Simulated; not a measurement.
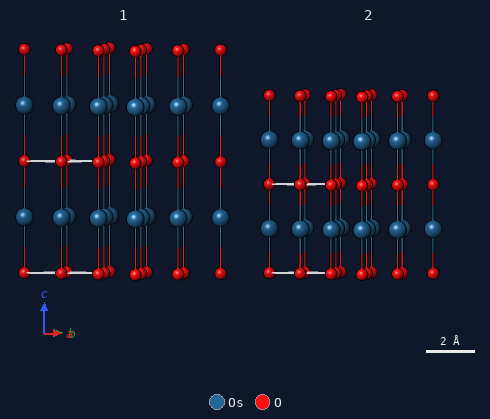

Two geometries of crystalline OsO (a generated structure, set up in P6/mmm) (coarse preliminary run), drawn at one scale. One is the start of a relaxation, the other its converged end. The picture is a ball-and-stick view of the cell of the calculation, repeated 3 × 2 × 2 with one cell outlined, seen from a free direction.

The calculation used an electronic-structure code, DFT PBE, scalar-relativistic, plane waves, PAW. Set-up: plane-wave cutoff 420 eV; k-point mesh 6 × 6 × 4; occupations gaussian; smearing width 0.1 eV; collinear spin; cell and atoms relaxed; force threshold 0.04 eV/Å; at most 70 steps.

Which of the two is the end point?

Structure 2 is the relaxed one. The atoms keep their places relative to the cell (all moves are under 0.005 Å). The drawn cell changes as follows: a = b 3.321 → 2.771 Å (−16.6 %), c 4.659 → 3.698 Å (−20.6 %); the volume changes by −44.7 %. Some distances before and after: Os–Os 3.321 → 2.771 Å, O–Os 2.330 → 1.849 Å. The space group stays P6/mmm (No. 191). After 9 accepted moves (11 points after the start) the energy has fallen by 2589 meV per atom. All forces vanish by symmetry, so only the cell relaxes. The pressure goes from −39.79 to 0.01 GPa. The SCF was repeated twice at an unchanged geometry on a basis and grid sized afresh for the cell, which shifted the energy by 4.4 meV per atom at most. The program noted that the starting moments weren't kept. The run may lie on a higher electronic state than the lowest, so the end point isn't shown to be the ground-state structure.

The PBE cell relaxation behind this (2 atoms in its input) needed 25 s of wall time on one thread of AMD EPYC 7R13 (Zen 3), with a peak memory of 0.47 GiB. Launch command: `dft run input.yaml --threads 1 --pin off --max-ram 2048MiB --backend cpu --events-out ev --progress --plain --runs-dir out`. The host was shared, and the program was a development build.
